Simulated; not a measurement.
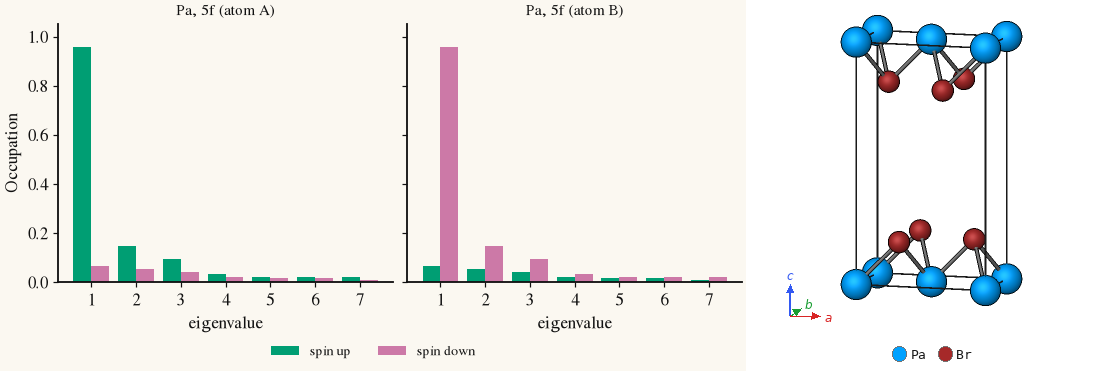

Eigenvalues of the local occupation matrix of the f shell, one panel for each unlike atom (Löwdin-orthogonalised atomic projectors). The structure is drawn too.

Structure: PaBr₂, space group C2/m, 6 atoms in the cell, CdI2 type.

DFT PBE+U, scalar-relativistic, plane waves, PAW, Ueff = 3 eV on Pa f, spin-polarised, 4×2×2 k mesh, Gaussian smearing of 0.05 eV.

Q: What configuration do these occupations show?

A: Counting eigenvalues over 0.6 as filled, Pa (atom A) has 1 filled f state (f¹), 1 up and 0 down; the eigenvalues sum to 1.5; Pa (atom B) has 1 filled f state (f¹), 0 up and 1 down; the eigenvalues sum to 1.5. The small eigenvalues come from mixing with neighbours' orbitals.

The structure was built from a prototype or by substitution, so it need not be a known phase. The k mesh is coarse for this system. Spin-orbit coupling is left out, which matters for Pa. Open shells can settle in several states, and this one need not be the lowest.

Time and hardware: the PBE+U single point behind this (6 atoms in its input) took 25 s of wall time on 2 threads of AMD EPYC 9R45 (Zen 5), with a peak memory of 1.1 GiB. The host was shared with other jobs. The program was a development build.
